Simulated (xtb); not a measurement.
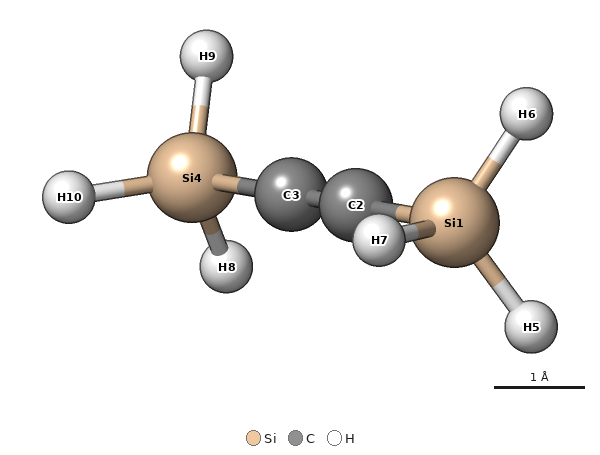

**Figure 1.** The structure (ball-and-stick view, seen at a tilt; atoms are numbered from 1 in the order of the input).

**Single-point calculation, with input and output: C₂H₆Si₂**

The run: single-point calculation of C₂H₆Si₂. Method and program: GFN2-xTB (xtb 6.7.1).

The geometry comes from this level: GFN2-xTB.

### Input file (coord)
```
$coord
     -2.130874075389      3.444441601878     -2.259073095684  si
     -0.533620863072      0.850962571180     -0.549570151564  c
      0.511983498945     -0.856291598852      0.560568357609  c
      2.129003246526     -3.445121903283      2.260263623142  si
     -3.758306213917      2.331374017212     -4.204470551941  h
     -3.633886645872      4.893956025772     -0.439512502065  h
     -0.187725393220      5.044453814337     -3.415320922297  h
      1.141640243670     -5.858037602772      1.325246033939  h
      1.618323658607     -3.164138525812      4.966993940489  h
      4.843500338245     -3.241579502399      1.754837473850  h
$end
```

### File xcontrol
```
$chrg 0
$spin 0
$end
```

Machine: 1 thread of Intel Xeon @ 2.70GHz, 189 GiB of memory available, shared host.

Command:
```bash
xtb coord --gfn2 --iterations 250 --input xcontrol --scc > out.txt
```

### What the program printed
```
* xtb version 6.7.1
   ID    Z sym.   atoms
    1   14 si     1, 4
    2    6 c      2, 3
    3    1 h      5-10

           -------------------------------------------------
          |                Calculation Setup                |
           -------------------------------------------------

          program call               : xtb coord --gfn2 --iterations 250 --input xcontrol --scc
          coordinate file            : coord
          omp threads                :                     1

           -------------------------------------------------
          |                 G F N 2 - x T B                 |
           -------------------------------------------------

      * Hamiltonian:
        H0-scaling (s, p, d)           1.850000    2.230000    2.230000
        zeta-weighting                 0.500000
      * Dispersion:
        s8                             2.700000
        a1                             0.520000
        a2                             5.000000
        s9                             5.000000
      * Repulsion:
        kExp                           1.500000    1.000000
        rExp                           1.000000
      * Coulomb:
        alpha                          2.000000
        third order                    shell-resolved
        anisotropic                    true
        a3                             3.000000
        a5                             4.000000
        cn-shift                       1.200000
        cn-exp                         4.000000
        max-rad                        5.000000

          ...................................................
          :                      SETUP                      :
          :.................................................:
          :  # basis functions                  34          :
          :  # atomic orbitals                  32          :
          :  # shells                           16          :
          :  # electrons                        22          :
          :  max. iterations                   250          :
          :  Hamiltonian                  GFN2-xTB          :
          :  restarted?                      false          :
          :  GBSA solvation                  false          :
          :  PC potential                    false          :
          :  electronic temp.          300.0000000     K    :
          :  accuracy                    1.0000000          :
          :  -> integral cutoff          0.2500000E+02      :
          :  -> integral neglect         0.1000000E-07      :
          :  -> SCF convergence          0.1000000E-05 Eh   :
          :  -> wf. convergence          0.1000000E-03 e    :
          :  Broyden damping             0.4000000          :
          :  net charge                          0          :
          :  unpaired electrons                  0          :
          ...................................................

 iter      E             dE          RMSdq      gap      omega  full diag
   1    -10.8242322 -0.108242E+02  0.683E+00    5.09       0.0  T
   2    -10.9137406 -0.895085E-01  0.339E+00    4.50       1.0  T
   3    -10.9171537 -0.341304E-02  0.177E+00    4.76       1.0  T
   4    -10.9191983 -0.204466E-02  0.895E-01    4.75       1.0  T
   5    -10.9193065 -0.108212E-03  0.191E-01    4.76       1.0  T
   6    -10.9194359 -0.129343E-03  0.860E-02    4.75       1.0  T
   7    -10.9194259  0.993584E-05  0.584E-02    4.75       1.0  T
   8    -10.9194404 -0.145048E-04  0.261E-02    4.75       1.2  T
   9    -10.9194424 -0.197461E-05  0.685E-03    4.75       4.6  T
  10    -10.9194425 -0.895899E-07  0.324E-03    4.75       9.8  T
  11    -10.9194425 -0.298874E-07  0.459E-04    4.75      68.9  T
  12    -10.9194425 -0.534106E-09  0.138E-04    4.75     229.9  T

   *** convergence criteria satisfied after 12 iterations ***

         #    Occupation            Energy/Eh            Energy/eV
      -------------------------------------------------------------
         1        2.0000           -0.7110716             -19.3492
       ...           ...                  ...                  ...
         5        2.0000           -0.4339488             -11.8083
         6        2.0000           -0.4339162             -11.8075
         7        2.0000           -0.4253288             -11.5738
         8        2.0000           -0.4252552             -11.5718
         9        2.0000           -0.4044306             -11.0051
        10        2.0000           -0.4043603             -11.0032
        11        2.0000           -0.4041559             -10.9976 (HOMO)
        12                         -0.2296716              -6.2497 (LUMO)
        13                         -0.2295753              -6.2471
        14                         -0.1874755              -5.1015
        15                         -0.1647906              -4.4842
        16                         -0.1598130              -4.3487
       ...                                ...                  ...
        32                          1.2676918              34.4956
      -------------------------------------------------------------
                  HL-Gap            0.1744843 Eh            4.7480 eV
             Fermi-level           -0.3169138 Eh           -8.6237 eV

 SCC (total)                   0 d,  0 h,  0 min,  0.006 sec
 SCC setup                      ...        0 min,  0.000 sec (  1.436%)
 Dispersion                     ...        0 min,  0.000 sec (  0.772%)
 classical contributions        ...        0 min,  0.000 sec (  0.224%)
 integral evaluation            ...        0 min,  0.001 sec ( 16.483%)
 iterations                     ...        0 min,  0.003 sec ( 49.913%)
 molecular gradient             ...        0 min,  0.002 sec ( 29.446%)
 printout                       ...        0 min,  0.000 sec (  1.595%)

         :::::::::::::::::::::::::::::::::::::::::::::::::::::
         ::                     SUMMARY                     ::
         :::::::::::::::::::::::::::::::::::::::::::::::::::::
         :: total energy             -10.726721602388 Eh    ::
         :: gradient norm              0.000514423521 Eh/a0 ::
         :: HOMO-LUMO gap              4.747959862690 eV    ::
         ::.................................................::
         :: SCC energy               -10.919446141133 Eh    ::
         :: -> isotropic ES            0.022806784054 Eh    ::
         :: -> anisotropic ES          0.001904629344 Eh    ::
         :: -> anisotropic XC          0.012642514160 Eh    ::
         :: -> dispersion             -0.006014013835 Eh    ::
         :: repulsion energy           0.192724538745 Eh    ::
         :: add. restraining           0.000000000000 Eh    ::
         :: total charge              -0.000000000000 e     ::
         :::::::::::::::::::::::::::::::::::::::::::::::::::::

           -------------------------------------------------
          |                Property Printout                |
           -------------------------------------------------

    * Orbital Energies and Occupations

         #    Occupation            Energy/Eh            Energy/eV
      -------------------------------------------------------------
         1        2.0000           -0.7110716             -19.3492
         2        2.0000           -0.7107987             -19.3418
         3        2.0000           -0.5914282             -16.0936
         4        2.0000           -0.4600000             -12.5172
         5        2.0000           -0.4339488             -11.8083
         6        2.0000           -0.4339162             -11.8075
         7        2.0000           -0.4253288             -11.5738
         8        2.0000           -0.4252552             -11.5718
         9        2.0000           -0.4044306             -11.0051
        10        2.0000           -0.4043603             -11.0032
        11        2.0000           -0.4041559             -10.9976 (HOMO)
        12                         -0.2296716              -6.2497 (LUMO)
        13                         -0.2295753              -6.2471
        14                         -0.1874755              -5.1015
        15                         -0.1647906              -4.4842
        16                         -0.1598130              -4.3487
        17                         -0.1595829              -4.3425
        18                         -0.1337017              -3.6382
        19                         -0.1333933              -3.6298
        20                         -0.0530705              -1.4441
        21                         -0.0528734              -1.4388
        22                          0.0263676               0.7175
       ...                                ...                  ...
        32                          1.2676918              34.4956
      -------------------------------------------------------------
                  HL-Gap            0.1744843 Eh            4.7480 eV
             Fermi-level           -0.3169138 Eh           -8.6237 eV

     #   Z          covCN         q      C6AA      α(0)
     1  14 si       3.635     0.451    98.884    19.074
     2   6 c        1.863    -0.127    34.694     9.514
     3   6 c        1.863    -0.127    34.695     9.514
     4  14 si       3.635     0.451    98.883    19.073
     5   1 h        0.918    -0.108     5.855     3.785
     6   1 h        0.918    -0.108     5.849     3.783
     7   1 h        0.918    -0.108     5.858     3.785
     8   1 h        0.918    -0.108     5.850     3.783
     9   1 h        0.918    -0.108     5.848     3.782
    10   1 h        0.918    -0.108     5.855     3.785

 Mol. C6AA /au·bohr⁶  :       2111.796218
 Mol. C8AA /au·bohr⁸  :      78770.207166
 Mol. α(0) /au        :         79.878057

Wiberg/Mayer (AO) data.
largest (>0.10) Wiberg bond orders for each atom

 ---------------------------------------------------------------------------
     #   Z sym  total        # sym  WBO       # sym  WBO       # sym  WBO
 ---------------------------------------------------------------------------
     1  14 si   3.702 --     2 c    0.939     6 h    0.893     7 h    0.893
                             5 h    0.893
     2   6 c    3.942 --     3 c    2.840     1 si   0.939
     3   6 c    3.942 --     2 c    2.840     4 si   0.939
     4  14 si   3.702 --     3 c    0.939     8 h    0.893     9 h    0.893
                            10 h    0.893
     5   1 h    0.987 --     1 si   0.893
     6   1 h    0.987 --     1 si   0.893
     7   1 h    0.987 --     1 si   0.893
     8   1 h    0.987 --     4 si   0.893
     9   1 h    0.987 --     4 si   0.893
    10   1 h    0.987 --     4 si   0.893
 ---------------------------------------------------------------------------

Topologies differ in total number of bonds
Writing topology from bond orders to xtbtopo.mol

molecular dipole:
                 x           y           z       tot (Debye)
 q only:       -0.001      -0.001       0.001
   full:       -0.002      -0.001       0.002       0.007
molecular quadrupole (traceless):
                xx          xy          yy          xz          yz          zz
 q only:       -0.302      -0.843       0.542       0.550      -0.892      -0.240
  q+dip:       -0.974      -2.677       1.730       1.749      -2.838      -0.757
   full:       -0.616      -1.709       1.099       1.118      -1.809      -0.482

           -------------------------------------------------
          | TOTAL ENERGY              -10.726721602388 Eh   |
          | GRADIENT NORM               0.000514423521 Eh/α |
          | HOMO-LUMO GAP               4.747959862690 eV   |
           -------------------------------------------------

------------------------------------------------------------------------
------------------------------------------------------------------------
 total:
 *  cpu-time:     0 d,  0 h,  0 min,  0.016 sec
 * ratio c/w:     1.000 speedup
 SCF:
 *  cpu-time:     0 d,  0 h,  0 min,  0.006 sec
 * ratio c/w:     1.000 speedup
```

### Standard error
```
normal termination of xtb
```

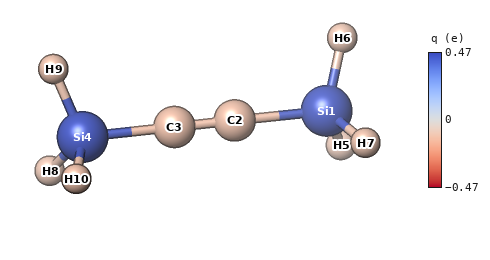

**Figure 2.** Mulliken charges, as the colour of each atom (ball-and-stick view, seen at a tilt; atoms are numbered from 1 in the order of the input). By element: Si +0.45, C −0.13 and H −0.11 e.

### Key numbers

- outcome: converged
- electrons treated: 22
- total energy: −10.726722 hartree
- dispersion energy: −0.006014 hartree
- basis functions: 34
- HOMO: −11.00 eV
- LUMO: −6.25 eV
- dipole moment: 0.01 D
- peak memory: 0.072 GiB
